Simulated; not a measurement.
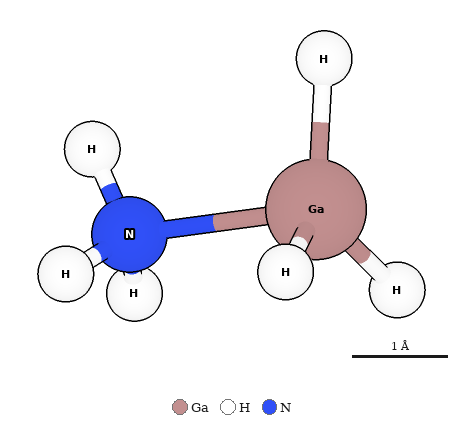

Fig. 1: The structure as given in the input (ball-and-stick view, seen at a tilt). Sticks mark near contacts. Bond lengths as drawn: Ga–H 1.59 Å, Ga–N 2.19 Å and H–N 1.03 Å.

Nudged elastic band, with input and output: GaNH$_{6}$

System: GaNH$_{6}$.
Method: RKS PBE-D4/def2-SVP.

It belongs to a series of runs on one base structure; here: band between the two ends.

### Input
```yaml
crystal:
  periodic: [false, false, false]
  atoms:
    - { symbol: Ga, position_ang: [0.023532, 0.015242, 0.147623] }
    - { symbol: H, position_ang: [-0.218547, 0.81509, 1.501558] }
    - { symbol: H, position_ang: [1.484634, 0.036177, -0.481397] }
    - { symbol: H, position_ang: [-1.209398, -0.169885, -0.84066] }
    - { symbol: "N", position_ang: [0.066871, -2.008204, 0.972472] }
    - { symbol: H, position_ang: [-0.640357, -2.608361, 0.527411] }
    - { symbol: H, position_ang: [0.983832, -2.452042, 0.828684] }
    - { symbol: H, position_ang: [-0.121167, -2.006115, 1.984008] }
basis:
  gaussian: { orbitals: def2-SVP }
hamiltonian:
  xc: pbe
  dispersion: d4
neb:
  order_check: false
  images: 7
  f_tol: 0.03
  max_iterations: 60
  final_atoms:
    - { symbol: Ga, position_ang: [0.21716663, -0.53431991, -0.9068487] }
    - { symbol: H, position_ang: [-0.41252238, -0.65100486, 3.54435682] }
    - { symbol: H, position_ang: [1.63742014, 0.07420945, -1.18982905] }
    - { symbol: H, position_ang: [-1.14389655, -0.17786833, -1.60537281] }
    - { symbol: "N", position_ang: [0.13318968, -1.79679468, 0.41538299] }
    - { symbol: H, position_ang: [-0.71512773, -2.30883184, 0.66635148] }
    - { symbol: H, position_ang: [0.94708871, -2.1619976, 0.91410443] }
    - { symbol: H, position_ang: [-0.2939185, -0.82149023, 2.80155384] }
  initial_path:
    images:
      - { positions_ang: [[0.023532, 0.015242, 0.147623], [-0.218547, 0.81509, 1.501558], [1.484634, 0.036177, -0.481397], [-1.209398, -0.169885, -0.84066], [0.066871, -2.008204, 0.972472], [-0.640357, -2.608361, 0.527411], [0.983832, -2.452042, 0.828684], [-0.121167, -2.006115, 1.984008]] }
      - { positions_ang: [[0.02075824, 0.01278852, 0.1129773], [-0.17702403, 0.60787066, 1.60813026], [1.46291538, 0.0326743, -0.54340528], [-1.2370042, -0.12631309, -0.83587347], [0.07423676, -2.03491543, 0.90292393], [-0.57990676, -2.6740413, 0.43059392], [0.89567489, -2.43075653, 1.01503386], [-0.09025027, -1.76540514, 1.94931848]] }
      - { positions_ang: [[0.01798448, 0.01033505, 0.07833159], [-0.13550106, 0.40065133, 1.71470252], [1.44119675, 0.02917159, -0.60541357], [-1.26461041, -0.08274118, -0.83108693], [0.08160252, -2.06162686, 0.83337586], [-0.51945652, -2.73972159, 0.33377684], [0.80751778, -2.40947106, 1.20138371], [-0.05933353, -1.52469528, 1.91462896]] }
      - { positions_ang: [[0.01521071, 0.00788157, 0.04368589], [-0.09397809, 0.19343199, 1.82127479], [1.41947813, 0.02566889, -0.66742185], [-1.29221661, -0.03916927, -0.8263004], [0.08896827, -2.08833829, 0.76382779], [-0.45900629, -2.80540189, 0.23695977], [0.71936067, -2.38818559, 1.38773357], [-0.0284168, -1.28398542, 1.87993944]] }
      - { positions_ang: [[0.01243695, 0.0054281, 0.00904018], [-0.05245513, -0.01378735, 1.92784705], [1.39775951, 0.02216619, -0.72943013], [-1.31982281, 0.00440264, -0.82151386], [0.09633403, -2.11504972, 0.69427972], [-0.39855605, -2.87108219, 0.14014269], [0.63120357, -2.36690012, 1.57408342], [0.00249993, -1.04327556, 1.84524993]] }
      - { positions_ang: [[0.06361937, -0.1295089, -0.21993204], [-0.14247194, -0.17309172, 2.33197449], [1.45767467, 0.035177, -0.84452986], [-1.27584125, -0.0411651, -1.0174786], [0.10554794, -2.03548596, 0.62455554], [-0.47769897, -2.7305196, 0.27169489], [0.71017485, -2.31567449, 1.40908867], [-0.07160468, -0.98782923, 2.08432591]] }
      - { positions_ang: [[0.11480179, -0.26444591, -0.44890426], [-0.23248875, -0.3323961, 2.73610193], [1.51758983, 0.04818782, -0.95962959], [-1.23185968, -0.08673284, -1.21344333], [0.11476186, -1.9559222, 0.55483136], [-0.55684189, -2.58995701, 0.40324708], [0.78914614, -2.26444886, 1.24409392], [-0.14570929, -0.9323829, 2.32340189]] }
      - { positions_ang: [[0.16598421, -0.39938291, -0.67787648], [-0.32250557, -0.49170048, 3.14022938], [1.57750499, 0.06119863, -1.07472932], [-1.18787811, -0.13230059, -1.40940807], [0.12397577, -1.87635844, 0.48510718], [-0.63598481, -2.44939442, 0.53479928], [0.86811742, -2.21322323, 1.07909917], [-0.2198139, -0.87693656, 2.56247786]] }
      - { positions_ang: [[0.21716663, -0.53431991, -0.9068487], [-0.41252238, -0.65100486, 3.54435682], [1.63742014, 0.07420945, -1.18982905], [-1.14389655, -0.17786833, -1.60537281], [0.13318968, -1.79679468, 0.41538299], [-0.71512773, -2.30883184, 0.66635148], [0.94708871, -2.1619976, 0.91410443], [-0.2939185, -0.82149023, 2.80155384]] }
```

Launch command:
```bash
dft run input.yaml --threads 1 --pin off --max-ram 2048MiB --backend cpu --events-out ev --progress --plain --runs-dir out
```

### What the program printed
```
Engine: dft, aarch64-unknown-linux-gnu
Functional definition: PBE
  parameter kappa = 0.804
  parameter beta = 0.06672455060314922
  exchange = pbe_x(kappa = kappa, mu = beta*pi^2/3)
  correlation = pbe_c(beta = beta)
875 factors; their error is unknown
mean field evaluation 1: about -53941.5136 eV, gradient 5.9e1 eV
mean field evaluation 2: about -53929.1244 eV, gradient 9.4e1 eV
mean field evaluation 4: about -53947.7669 eV, gradient 4.0e0 eV
mean field evaluation 8: about -53947.7458 eV, gradient 3.0e-2 eV
mean field -53947.74580898 eV, -1982.5430913845 hartree, gradient 4.2e-5 eV, S^2 0.000000; 0 other end points of the search recorded, 0 dependent functions left out
the calculation of the forces begins
reference -53947.74584631 eV, -1982.5430927565 hartree; 22, 22 occupied and 54, 54 virtual orbitals, 875 factors
875 factors; their error is unknown
mean field evaluation 16: about -53883.0150 eV, gradient 1.4e2 eV
mean field evaluation 32: about -53947.0540 eV, gradient 8.1e-6 eV
mean field -53947.05403214 eV, -1982.5176690547 hartree, gradient 8.1e-6 eV, S^2 0.000000; 0 other end points of the search recorded, 0 dependent functions left out
[... from here on the field's lines of each further geometry are left out, up to the last ...]
NEB iter   1: max|band force component| = 8.086e0 eV/Å  barrier→ = 3.2075 eV  barrier← = 2.5044 eV  Δτ_max = 0.2000 Å  (249 SCF iters)
NEB iter   2: max|band force component| = 2.259e0 eV/Å  barrier→ = 2.3497 eV  barrier← = 1.6466 eV  Δτ_max = 0.2000 Å  (195 SCF iters)
NEB iter   3: max|band force component| = 1.141e0 eV/Å  barrier→ = 1.6530 eV  barrier← = 0.9498 eV  Δτ_max = 0.2000 Å  (194 SCF iters)
NEB iter   4: max|band force component| = 1.026e0 eV/Å  barrier→ = 1.6396 eV  barrier← = 0.9365 eV  Δτ_max = 0.1997 Å  (192 SCF iters)
NEB iter   5: max|band force component| = 1.423e0 eV/Å  barrier→ = 1.6688 eV  barrier← = 0.9657 eV  Δτ_max = 0.1002 Å  (188 SCF iters)
NEB iter   6: max|band force component| = 9.951e-1 eV/Å  barrier→ = 1.4894 eV  barrier← = 0.7863 eV  Δτ_max = 0.0996 Å  (187 SCF iters)
NEB iter   7: max|band force component| = 1.250e0 eV/Å  barrier→ = 1.3685 eV  barrier← = 0.6654 eV  Δτ_max = 0.0504 Å  (185 SCF iters)
NEB iter   8: max|band force component| = 5.940e-1 eV/Å  barrier→ = 1.2879 eV  barrier← = 0.5848 eV  CI = image 3  Δτ_max = 0.1005 Å  (185 SCF iters)
NEB iter   9: max|band force component| = 5.473e-1 eV/Å  barrier→ = 1.3878 eV  barrier← = 0.6847 eV  CI = image 3  Δτ_max = 0.1251 Å  (188 SCF iters)
NEB iter  10: max|band force component| = 4.667e-1 eV/Å  barrier→ = 1.4589 eV  barrier← = 0.7558 eV  CI = image 3  Δτ_max = 0.1853 Å  (186 SCF iters)
NEB iter  11: max|band force component| = 5.208e-1 eV/Å  barrier→ = 1.4652 eV  barrier← = 0.7621 eV  CI = image 3  Δτ_max = 0.0722 Å  (191 SCF iters)
NEB iter  12: max|band force component| = 1.155e-1 eV/Å  barrier→ = 1.4609 eV  barrier← = 0.7578 eV  CI = image 3  Δτ_max = 0.0207 Å  (183 SCF iters)
NEB iter  13: max|band force component| = 7.977e-2 eV/Å  barrier→ = 1.4588 eV  barrier← = 0.7556 eV  CI = image 3  Δτ_max = 0.0109 Å  (173 SCF iters)
NEB iter  14: max|band force component| = 4.721e-2 eV/Å  barrier→ = 1.4581 eV  barrier← = 0.7550 eV  CI = image 3  Δτ_max = 0.0189 Å  (175 SCF iters)
NEB iter  15: max|band force component| = 7.039e-2 eV/Å  barrier→ = 1.4579 eV  barrier← = 0.7548 eV  CI = image 3  Δτ_max = 0.0094 Å  (175 SCF iters)
NEB iter  16: max|band force component| = 3.273e-2 eV/Å  barrier→ = 1.4578 eV  barrier← = 0.7547 eV  CI = image 3  Δτ_max = 0.0101 Å  (158 SCF iters)
the calculation of the forces begins
reference -53947.04509885 eV, -1982.5173407624 hartree; 22, 22 occupied and 54, 54 virtual orbitals, 875 factors
875 factors; their error is unknown
mean field evaluation 1056: about -53946.2791 eV, gradient 8.1e-5 eV
mean field -53946.27910419 eV, -1982.4891909776 hartree, gradient 9.6e-6 eV, S^2 0.000000; 1 other end points of the search recorded, 0 dependent functions left out
the calculation of the forces begins
reference -53946.27914240 eV, -1982.4891923820 hartree; 22, 22 occupied and 54, 54 virtual orbitals, 875 factors
NEB iter  17: max|band force component| = 8.192e-3 eV/Å  barrier→ = 1.4578 eV  barrier← = 0.7547 eV  CI = image 3  Δτ_max = 0.0000 Å  (324 SCF iters)
```

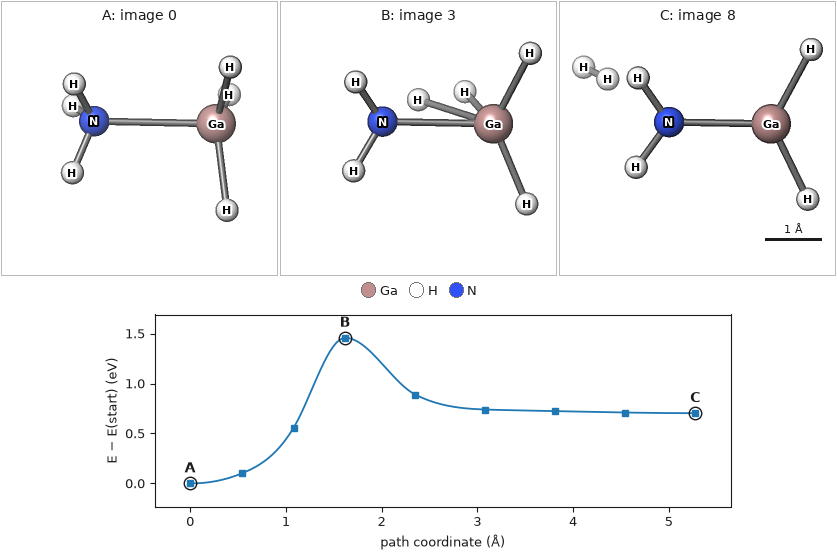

Fig. 2: Images of the last band (counted from 0; ball-and-stick, seen at a tilt) above the energy along the path; the line is a cubic interpolation that uses the forces. The highest image is number 3, 1.458 eV above the start and 0.755 eV above the end (the climbing image); the end lies 0.703 eV above the start. The path is 5.28 Å long. The band converged in 17 iterations.

```
Total energy: -53946.39387187 eV, -1982.4934086122 hartree
Atom 0 at     0.076173    -0.332817    -0.086395 Å, force    -0.000227    -0.001403    -0.002748 eV/Å
Atom 1 at    -0.229778     0.073620     1.756533 Å, force    -0.000599    -0.000451     0.001227 eV/Å
Atom 2 at     1.506190     0.244449    -0.389087 Å, force    -0.001205    -0.000723     0.000526 eV/Å
Atom 3 at    -1.291218    -0.019072    -0.794497 Å, force     0.000798     0.000530     0.000236 eV/Å
Atom 4 at     0.104139    -2.087086     0.847924 Å, force     0.003999     0.000904     0.002454 eV/Å
Atom 5 at    -0.656660    -2.755800     0.682479 Å, force    -0.000987     0.000783    -0.000753 eV/Å
Atom 6 at     0.991327    -2.596971     0.927638 Å, force    -0.000752    -0.000695    -0.001594 eV/Å
Atom 7 at    -0.130773    -0.904422     1.695105 Å, force    -0.001027     0.001053     0.000652 eV/Å
Dipole moment:     0.040620    -0.411835    -0.009227 e Å
this run last wrote the band of iteration 17 to [file]
```

### The last band as extended XYZ (Å, eV, eV/Å)
```
8
Properties=species:S:1:pos:R:3:forces:R:3 image=0 energy=-53947.85161
Ga    0.0235    0.0152    0.1476   -0.0003  -0.0108   0.0000
H    -0.2185    0.8151    1.5016    0.0013  -0.0007   0.0021
H     1.4846    0.0362   -0.4814    0.0058   0.0036  -0.0026
H    -1.2094   -0.1699   -0.8407   -0.0067   0.0043  -0.0032
N     0.0669   -2.0082    0.9725   -0.0002  -0.0162   0.0109
H    -0.6404   -2.6084    0.5274    0.0163   0.0122   0.0099
H     0.9838   -2.4520    0.8287   -0.0202   0.0106   0.0074
H    -0.1212   -2.0061    1.9840    0.0039  -0.0030  -0.0245
8
Properties=species:S:1:pos:R:3:forces:R:3 image=1 energy=-53947.75123
Ga    0.0270   -0.0218    0.0818   -0.0140   0.0778   0.0517
H    -0.2346    0.5061    1.5727   -0.0120   0.2166  -0.0478
H     1.4949    0.1634   -0.4906   -0.0165  -0.0401  -0.0412
H    -1.2317   -0.0809   -0.8819    0.0339  -0.0351  -0.0344
N     0.0859   -2.0310    0.9144   -0.0082   0.0186   0.0107
H    -0.6662   -2.6862    0.6668    0.0096   0.0183  -0.0469
H     0.9796   -2.5384    0.9089    0.0029   0.0178  -0.0456
H    -0.0855   -1.6893    1.8678    0.0043  -0.2739   0.1534
8
Properties=species:S:1:pos:R:3:forces:R:3 image=2 energy=-53947.29568
Ga    0.0402   -0.1263    0.0116   -0.1091   0.6795   0.3244
H    -0.2261    0.2224    1.6328    0.0110   0.4763  -0.3928
H     1.5084    0.2220   -0.4394    0.0152  -0.0732  -0.1468
H    -1.2826   -0.0464   -0.8395    0.0391  -0.0703  -0.1440
N     0.0967   -2.0500    0.8945   -0.0330   0.1259   0.1370
H    -0.6681   -2.7161    0.7335   -0.0471   0.1329   0.1513
H     0.9870   -2.5550    0.9768   -0.0204   0.1319   0.1518
H    -0.0861   -1.3289    1.6694    0.1442  -1.4030  -0.0809
8
Properties=species:S:1:pos:R:3:forces:R:3 image=3 energy=-53946.39383
Ga    0.0762   -0.3328   -0.0864   -0.0002  -0.0014  -0.0027
H    -0.2298    0.0736    1.7565   -0.0006  -0.0005   0.0012
H     1.5062    0.2444   -0.3891   -0.0012  -0.0007   0.0005
H    -1.2912   -0.0191   -0.7945    0.0008   0.0005   0.0002
N     0.1041   -2.0871    0.8479    0.0040   0.0009   0.0025
H    -0.6567   -2.7558    0.6825   -0.0010   0.0008  -0.0008
H     0.9913   -2.5970    0.9276   -0.0008  -0.0007  -0.0016
H    -0.1308   -0.9044    1.6951   -0.0010   0.0011   0.0007
8
Properties=species:S:1:pos:R:3:forces:R:3 image=4 energy=-53946.96184
Ga    0.1185   -0.5383   -0.2497    0.0293  -0.1536  -0.1257
H    -0.2581    0.2166    2.0826   -0.0397   0.1134   0.2228
H     1.4982    0.2065   -0.3729   -0.0100  -0.0246   0.0096
H    -1.2778   -0.0155   -0.7501    0.0120  -0.0237   0.0117
N     0.1485   -2.2153    0.5134    0.0360  -0.0916  -0.2314
H    -0.6752   -2.8083    0.6214    0.0018  -0.0440  -0.0319
H     0.9946   -2.6750    0.8517    0.0154  -0.0428  -0.0323
H    -0.1792   -0.5488    1.9433   -0.0449   0.2668   0.1771
8
Properties=species:S:1:pos:R:3:forces:R:3 image=5 energy=-53947.11187
Ga    0.1378   -0.5834   -0.3810    0.0021  -0.0054  -0.0090
H    -0.3298    0.3343    2.5745   -0.0045   0.0105   0.0271
H     1.5163    0.1660   -0.4637    0.0016  -0.0052  -0.0081
H    -1.2698   -0.0558   -0.8382    0.0009  -0.0050  -0.0082
N     0.1763   -2.2677    0.3301    0.0009  -0.0022  -0.0088
H    -0.6466   -2.8618    0.4464    0.0016  -0.0029  -0.0066
H     1.0218   -2.7289    0.6707    0.0012  -0.0034  -0.0066
H    -0.2367   -0.3809    2.3008   -0.0038   0.0136   0.0201
8
Properties=species:S:1:pos:R:3:forces:R:3 image=6 energy=-53947.12737
Ga    0.1577   -0.5487   -0.5721    0.0019  -0.0015  -0.0069
H    -0.3588    0.0375    3.0150   -0.0011  -0.0060   0.0112
H     1.5450    0.1767   -0.7013    0.0008  -0.0011  -0.0079
H    -1.2397   -0.0661   -1.1031    0.0014  -0.0009  -0.0074
N     0.1674   -2.1429    0.3232   -0.0023   0.0114  -0.0038
H    -0.6593   -2.7257    0.4681    0.0021   0.0002   0.0057
H     1.0061   -2.5814    0.7084   -0.0022   0.0004   0.0044
H    -0.2491   -0.5275    2.5016   -0.0006  -0.0026   0.0048
8
Properties=species:S:1:pos:R:3:forces:R:3 image=7 energy=-53947.14182
Ga    0.1835   -0.5253   -0.7440    0.0018   0.0008  -0.0055
H    -0.3780   -0.3164    3.3091   -0.0009  -0.0063   0.0069
H     1.5841    0.1581   -0.9404    0.0011  -0.0015  -0.0063
H    -1.1961   -0.1030   -1.3651    0.0011  -0.0009  -0.0055
N     0.1500   -1.9797    0.3647   -0.0035   0.0033   0.0007
H    -0.6856   -2.5355    0.5580    0.0000   0.0030   0.0045
H     0.9759   -2.3827    0.8117    0.0004   0.0051   0.0028
H    -0.2644   -0.6937    2.6457    0.0000  -0.0035   0.0024
8
Properties=species:S:1:pos:R:3:forces:R:3 image=8 energy=-53947.14850
Ga    0.2172   -0.5343   -0.9068    0.0008  -0.0020   0.0023
H    -0.4125   -0.6510    3.5444   -0.0013   0.0012   0.0063
H     1.6374    0.0742   -1.1898    0.0009  -0.0008  -0.0002
H    -1.1439   -0.1779   -1.6054   -0.0011   0.0005   0.0001
N     0.1332   -1.7968    0.4154   -0.0058  -0.0001  -0.0024
H    -0.7151   -2.3088    0.6664    0.0057   0.0013  -0.0009
H     0.9471   -2.1620    0.9141   -0.0002   0.0010   0.0001
H    -0.2939   -0.8215    2.8016    0.0010  -0.0011  -0.0054
```

### Summary

```json
{"quantity": "outcome", "value": "converged"}
{"quantity": "highest image above the start", "value": "1.458 eV"}
{"quantity": "highest image above the end", "value": "0.755 eV"}
{"quantity": "hardware", "value": "1 thread of Arm Neoverse V2, 24 GiB of memory available, shared host"}
{"quantity": "wall time", "value": "3.1 min"}
{"quantity": "peak memory", "value": "0.14 GiB"}
```

### Remarks

Whether the highest image is a saddle point, and of what order, was not checked.
